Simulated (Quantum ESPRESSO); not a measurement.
# GeCl2 (invented, fluorite type): band edges, effective masses and transport

Aim: where do the bands of GeCl2 (invented, fluorite type) have their extrema, how heavy are electrons and holes, and what Seebeck coefficient follows?

Program: Quantum ESPRESSO 7.5. Level of theory: DFT LDA, scalar-relativistic, plane waves, PseudoDojo norm-conserving pseudopotentials. Results are calculated unless marked as measured.

## 1. Starting point

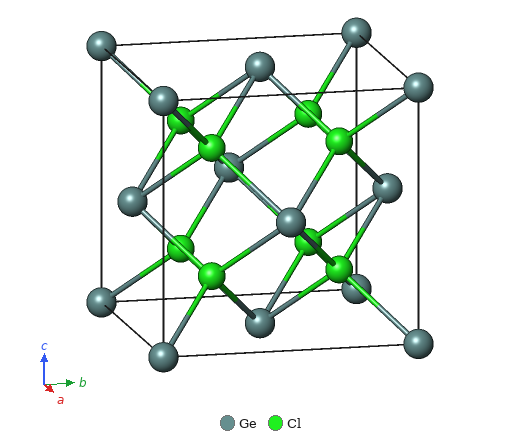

Start, viewed slightly off an axis; germanium teal, chlorine green. This picture shows the conventional cell, with its axes. Some periodic images of atoms are drawn too.

## 2. A first look on a coarse mesh

A cheap first run: it tells metal from semiconductor and sets the mesh and the occupations of what follows.

probe.in

```
&control
   calculation = 'scf'
   prefix = 'x'
   outdir = './tmp'
   pseudo_dir = './pseudo'
   tprnfor = .true.
   tstress = .true.
   verbosity = 'high'
/
&system
   ibrav = 0
   nat = 3
   ntyp = 2
   ecutwfc = 78.0
   occupations = 'smearing'
   smearing = 'gaussian'
   degauss = 0.01
/
&electrons
   conv_thr = 1.0d-07
   mixing_beta = 0.7
   electron_maxstep = 100
/
ATOMIC_SPECIES
 Ge     72.6300  Ge.upf
 Cl     35.4500  Cl.upf
CELL_PARAMETERS angstrom
     0.000000000    3.050260000    3.050260000
     3.050260000    0.000000000    3.050260000
     3.050260000    3.050260000    0.000000000
ATOMIC_POSITIONS crystal
 Ge     0.000000000   0.000000000   0.000000000
 Cl     0.250000000   0.250000000   0.250000000
 Cl     0.750000000   0.750000000   0.750000000
K_POINTS automatic
 6 6 6 0 0 0
```

Run with:

```bash
> OMP_NUM_THREADS=1 mpirun -n 4 pw.x -nk 4 -in probe.in > probe.out
```

The program printed:

```text
Program PWSCF v.7.5

     This program is part of the open-source Quantum ESPRESSO suite
     for quantum simulation of materials; please cite
         "P. Giannozzi et al., J. Phys.:Condens. Matter 21 395502 (2009);
         "P. Giannozzi et al., J. Phys.:Condens. Matter 29 465901 (2017);
         "P. Giannozzi et al., J. Chem. Phys. 152 154105 (2020);
     in publications or presentations arising from this work. More details at

     Message from routine setup:
     using ibrav=0 with symmetry is DISCOURAGED, use correct ibrav instead

     G-vector sticks info
     --------------------
     sticks:   dense  smooth     PW     G-vecs:    dense   smooth      PW
     Sum        1417    1417    421                35629    35629    5601

     Using Slab Decomposition

     bravais-lattice index     =            0
     lattice parameter (alat)  =       8.1517  a.u.
     unit-cell volume          =     383.0339 (a.u.)^3
     number of atoms/cell      =            3
     number of atomic types    =            2
     number of electrons       =        28.00
     number of Kohn-Sham states=           18
     kinetic-energy cutoff     =      78.0000  Ry
     charge density cutoff     =     312.0000  Ry
     scf convergence threshold =      1.0E-07
     mixing beta               =       0.7000
     number of iterations used =            8  plain     mixing
     Exchange-correlation= SLA  PW   NOGX NOGC
                           (   1   4   0   0   0   0   0)

     celldm(1)=   8.151748  celldm(2)=   0.000000  celldm(3)=   0.000000
     celldm(4)=   0.000000  celldm(5)=   0.000000  celldm(6)=   0.000000

     crystal axes: (cart. coord. in units of alat)
               a(1) = (   0.000000   0.707107   0.707107 )
               a(2) = (   0.707107   0.000000   0.707107 )
               a(3) = (   0.707107   0.707107   0.000000 )

     reciprocal axes: (cart. coord. in units 2 pi/alat)
               b(1) = ( -0.707107  0.707107  0.707107 )
               b(2) = (  0.707107 -0.707107  0.707107 )
               b(3) = (  0.707107  0.707107 -0.707107 )

     PseudoPot. # 1 for Ge read from file:
     ./pseudo/Ge.upf
     Pseudo is Norm-conserving + core correction, Zval = 14.0
     Using radial grid of 1524 points,  6 beta functions with:
                l(1) =   0
                l(2) =   0
                l(3) =   1
                l(4) =   1
                l(5) =   2
                l(6) =   2

     PseudoPot. # 2 for Cl read from file:
     ./pseudo/Cl.upf
     Pseudo is Norm-conserving + core correction, Zval =  7.0
     Using radial grid of 1016 points,  6 beta functions with:
                l(1) =   0
                l(2) =   0
                l(3) =   1
                l(4) =   1
                l(5) =   2
                l(6) =   2

     atomic species   valence    mass     pseudopotential
     Ge               14.00    72.63000     Ge( 1.00)
     Cl                7.00    35.45000     Cl( 1.00)

     48 Sym. Ops., with inversion, found

                                    s                        frac. trans.

      isym =  1     identity

 cryst.   s( 1) = (     1          0          0      )
                  (     0          1          0      )
                  (     0          0          1      )

 cart.    s( 1) = (  1.0000000 -0.0000000  0.0000000 )
                  ( -0.0000000  1.0000000  0.0000000 )
                  ( -0.0000000  0.0000000  1.0000000 )

      isym =  2     180 deg rotation - cart. axis [0,0,1]

 cryst.   s( 2) = (     0          1         -1      )
                  (     1          0         -1      )
                  (     0          0         -1      )

 cart.    s( 2) = ( -1.0000000  0.0000000  0.0000000 )
                  (  0.0000000 -1.0000000  0.0000000 )
                  (  0.0000000 -0.0000000  1.0000000 )

      isym =  3     180 deg rotation - cart. axis [0,1,0]

 cryst.   s( 3) = (     0         -1          1      )
                  (     0         -1          0      )
                  (     1         -1          0      )

 cart.    s( 3) = ( -1.0000000 -0.0000000 -0.0000000 )
                  (  0.0000000  1.0000000 -0.0000000 )
                  (  0.0000000  0.0000000 -1.0000000 )

      isym =  4     180 deg rotation - cart. axis [1,0,0]

 cryst.   s( 4) = (    -1          0          0      )
                  (    -1          0          1      )
                  (    -1          1          0      )

 cart.    s( 4) = (  1.0000000  0.0000000 -0.0000000 )
                  ( -0.0000000 -1.0000000 -0.0000000 )
                  ( -0.0000000 -0.0000000 -1.0000000 )

      isym =  5     180 deg rotation - cart. axis [1,1,0]

 cryst.   s( 5) = (    -1          0          1      )
[...]
cart.    s( 5) = ( -0.0000000  1.0000000 -0.0000000 )
[...]
isym =  6     180 deg rotation - cart. axis [1,-1,0]

 cryst.   s( 6) = (     0         -1          0      )
[...]
cart.    s( 6) = (  0.0000000 -1.0000000 -0.0000000 )
[...]
isym =  7      90 deg rotation - cart. axis [0,0,-1]

 cryst.   s( 7) = (     0          1          0      )
[...]
cart.    s( 7) = (  0.0000000  1.0000000  0.0000000 )
[...]
isym =  8      90 deg rotation - cart. axis [0,0,1]

 cryst.   s( 8) = (     1          0         -1      )
[...]
cart.    s( 8) = ( -0.0000000 -1.0000000  0.0000000 )
[...]
isym =  9     180 deg rotation - cart. axis [1,0,1]

 cryst.   s( 9) = (    -1          1          0      )
[...]
cart.    s( 9) = (  0.0000000  0.0000000  1.0000000 )
[...]
isym = 10     180 deg rotation - cart. axis [-1,0,1]

 cryst.   s(10) = (     0          0         -1      )
[...]
cart.    s(10) = ( -0.0000000  0.0000000 -1.0000000 )
[...]
isym = 11      90 deg rotation - cart. axis [0,1,0]

 cryst.   s(11) = (     0          0          1      )
[...]
cart.    s(11) = ( -0.0000000 -0.0000000  1.0000000 )
[...]
isym = 12      90 deg rotation - cart. axis [0,-1,0]

 cryst.   s(12) = (     1         -1          0      )
[...]
cart.    s(12) = (  0.0000000 -0.0000000 -1.0000000 )
[...]
isym = 13     180 deg rotation - cart. axis [0,1,1]

 cryst.   s(13) = (     1          0          0      )
[...]
cart.    s(13) = ( -1.0000000  0.0000000 -0.0000000 )
[...]
12.9436  15.3039

     occupation numbers
     1.0000   1.0000   1.0000   1.0000   1.0000   1.0000   1.0000   1.0000
     1.0000   1.0000   1.0000   1.0000   1.0000   1.0000   0.0000   0.0000
     0.0000   0.0000

          k = 0.2357 0.0000-0.0000 (  4476 PWs)   bands (ev):

[...]
10.3631  14.7276

     occupation numbers
[...]
0.0000   0.0000

          k = 0.3536 0.1179-0.1179 (  4464 PWs)   bands (ev):

[...]
11.4354  15.7139

     occupation numbers
[...]
0.0000   0.0000

          k =-0.2357-0.4714 0.4714 (  4460 PWs)   bands (ev):

[...]
12.6081  14.5681

     occupation numbers
[...]
0.0000   0.0000

          k =-0.1179-0.3536 0.3536 (  4463 PWs)   bands (ev):

[...]
12.3083  14.3750

     occupation numbers
[...]
0.0000   0.0000

          k = 0.0000-0.2357 0.2357 (  4459 PWs)   bands (ev):

[...]
occupation numbers
[...]
k = 0.4714 0.0000-0.0000 (  4456 PWs)   bands (ev):

[...]
occupation numbers
[...]
k =-0.1179-0.5893 0.5893 (  4451 PWs)   bands (ev):

[...]
occupation numbers
[...]
k =-0.0000-0.4714 0.4714 (  4466 PWs)   bands (ev):

[...]
occupation numbers
[...]
k =-0.7071 0.0000 0.0000 (  4456 PWs)   bands (ev):

[...]
13.0734  14.3760

     occupation numbers
[...]
0.0000   0.0000

          k =-0.2357-0.4714 0.7071 (  4447 PWs)   bands (ev):

[...]
12.3926  14.6606

     occupation numbers
[...]
0.0000   0.0000

          k =-0.1179-0.3536 0.5893 (  4440 PWs)   bands (ev):

   -16.8938 -16.8924 -16.8875 -16.8854 -16.8843  -7.5804  -7.5529  -1.3440
     1.5212   3.3654   3.4232   5.8831   6.1142   6.6545  11.5670  12.0130
    12.3283  14.6488

     occupation numbers
     1.0000   1.0000   1.0000   1.0000   1.0000   1.0000   1.0000   1.0000
     1.0000   1.0000   1.0000   1.0000   1.0000   1.0000   0.0000   0.0000
     0.0000   0.0000

          k =-0.7071 0.2357 0.0000 (  4446 PWs)   bands (ev):

   -16.8966 -16.8901 -16.8867 -16.8860 -16.8840  -7.7453  -7.2667  -1.6645
     1.3027   2.5042   4.6267   6.1381   6.3200   6.5888  11.4738  11.7677
    12.6465  15.1641

     occupation numbers
     1.0000   1.0000   1.0000   1.0000   1.0000   1.0000   1.0000   1.0000
     1.0000   1.0000   1.0000   1.0000   1.0000   1.0000   0.0000   0.0000
     0.0000   0.0000

     the Fermi energy is     8.4948 ev

!    total energy              =    -244.19238247 Ry
     estimated scf accuracy    <       0.00000007 Ry
     smearing contrib. (-TS)   =      -0.00000000 Ry
     internal energy E=F+TS    =    -244.19238247 Ry

     The total energy is F=E-TS. E is the sum of the following terms:
     one-electron contribution =     -93.70868553 Ry
     hartree contribution      =      63.86705299 Ry
     xc contribution           =     -60.89357684 Ry
     ewald contribution        =    -153.45717309 Ry

     convergence has been achieved in   6 iterations

     Forces acting on atoms (cartesian axes, Ry/au):

     atom    1 type  1   force =     0.00000000    0.00000000   -0.00000000
     atom    2 type  2   force =    -0.00000000    0.00000000    0.00000000
     atom    3 type  2   force =     0.00000000    0.00000000   -0.00000000
     The non-local contrib.  to forces
     atom    1 type  1   force =     0.00000000   -0.00000000   -0.00000000
     atom    2 type  2   force =    -0.00000000    0.00000000    0.00000000
     atom    3 type  2   force =    -0.00000000   -0.00000000    0.00000000
     The ionic contribution  to forces
     atom    1 type  1   force =    -0.00000000   -0.00000000   -0.00000000
     atom    2 type  2   force =    -0.00000000    0.00000000   -0.00000000
     atom    3 type  2   force =    -0.00000000    0.00000000   -0.00000000
     The local contribution  to forces
     atom    1 type  1   force =     0.00000000    0.00000000    0.00000000
     atom    2 type  2   force =     0.00000000    0.00000000   -0.00000000
     atom    3 type  2   force =    -0.00000000   -0.00000000    0.00000000
     The core correction contribution to forces
     atom    1 type  1   force =     0.00000000   -0.00000000    0.00000000
     atom    2 type  2   force =     0.00000000   -0.00000000    0.00000000
     atom    3 type  2   force =    -0.00000000   -0.00000000   -0.00000000
     The Hubbard contrib.    to forces
     atom    1 type  1   force =     0.00000000    0.00000000    0.00000000
     atom    2 type  2   force =     0.00000000    0.00000000    0.00000000
     atom    3 type  2   force =     0.00000000    0.00000000    0.00000000
     The SCF correction term to forces
     atom    1 type  1   force =    -0.00000000    0.00000000   -0.00000000
     atom    2 type  2   force =     0.00000000    0.00000000    0.00000000
     atom    3 type  2   force =    -0.00000000    0.00000000   -0.00000000

     Total force =     0.000000     Total SCF correction =     0.000000

     Computing stress (Cartesian axis) and pressure

          total   stress  (Ry/bohr**3)                   (kbar)     P=      113.30
   0.00077018  -0.00000000  -0.00000000          113.30       -0.00       -0.00
  -0.00000000   0.00077018  -0.00000000           -0.00      113.30       -0.00
  -0.00000000  -0.00000000   0.00077018           -0.00       -0.00      113.30

     kinetic stress (kbar)  40110.93      0.00      0.00
                                0.00  40110.93      0.00
                                0.00      0.00  40110.93

     local   stress (kbar)  -1124.75     -0.00      0.00
                               -0.00  -1124.75      0.00
                                0.00      0.00  -1124.75

     nonloc. stress (kbar) -21858.68      0.00     -0.00
                                0.00 -21858.68     -0.00
                               -0.00     -0.00 -21858.68

     hartree stress (kbar)   8176.10      0.00     -0.00
                                0.00   8176.10     -0.00
                               -0.00     -0.00   8176.10

     exc-cor stress (kbar)   6150.99      0.00      0.00
                                0.00   6150.99      0.00
                                0.00      0.00   6150.99

     corecor stress (kbar) -11696.09     -0.00     -0.00
                               -0.00 -11696.09     -0.00
                               -0.00     -0.00 -11696.09

     ewald   stress (kbar) -19645.20      0.00      0.00
                                0.00 -19645.20      0.00
                                0.00      0.00 -19645.20

     hubbard stress (kbar)      0.00      0.00      0.00
                                0.00      0.00      0.00
                                0.00      0.00      0.00

     DFT-D   stress (kbar)      0.00      0.00      0.00
[...]
XDM     stress (kbar)      0.00      0.00      0.00
[...]
dft-nl  stress (kbar)      0.00      0.00      0.00
                                0.00      0.00      0.00
                                0.00      0.00      0.00

     TS-vdW  stress (kbar)      0.00      0.00      0.00
                                0.00      0.00      0.00
                                0.00      0.00      0.00

     MDB     stress (kbar)      0.00      0.00      0.00
                                0.00      0.00      0.00
                                0.00      0.00      0.00

     3D-RISM stress (kbar)      0.00      0.00      0.00
                                0.00      0.00      0.00
                                0.00      0.00      0.00

     Writing all to output data dir ./tmp/x.save/ :
     XML data file, charge density, pseudopotentials, collected wavefunctions

   JOB DONE.
```

Elapsed: 5.4 s, on 4 MPI ranks of Arm Neoverse V1, shared host; peak memory 0.08 GiB.

This step gave:

| Item | Value |
| --- | --- |
| free energy | -3322.4066 eV |
| energy per atom | -1107.4689 eV |
| volume per atom | 18.92 Å³ |
| pressure | 11.33 GPa |
| gap on the ground-state mesh | 1.723 eV |

The cell starts compressed (11.3 GPa), and the mesh shows a gap of 1.72 eV.

(Part 1 of 6 ends here.)

[Launcher and loader lines and one remark on files are left out of these logs.]

[Logs are printed without paths, hosts, clocks, repeated set-up lines and the standing remarks that a program may print on its own settings, such as how far it seeks lower states.]

[Hosts, paths, dates, database ids (printed as entryN), source tags and the programs' standing remarks are cut or masked in the printed files.]
